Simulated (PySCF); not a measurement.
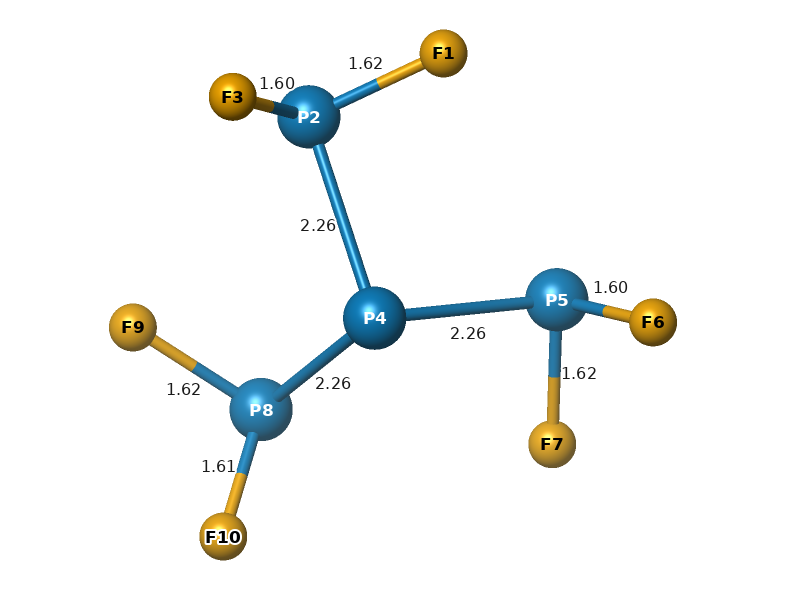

Bond lengths are marked in Å; every bond is drawn as one stick. The geometry was computed by an optimisation with PBE0-D3(BJ)/def2-SVP. No frequency run is at hand to confirm it as a minimum.

Assign a bond order to each marked bond.

Answer. F1–P2 single; P2–F3 single; P2–P4 single; P4–P5 single; P4–P8 single; P5–F6 single; P5–F7 single; P8–F9 single; P8–F10 single.

Write the SMILES.

Answer. FP(F)P(P(F)F)P(F)F

The PBE0-D3(BJ)/def2-SVP geometry optimisation behind this (10 atoms in its input) took 3.2 min (wall time) on one thread of Intel Xeon Platinum 8259CL, with a peak memory of 0.73 GiB. The host was shared, so the time is rough.
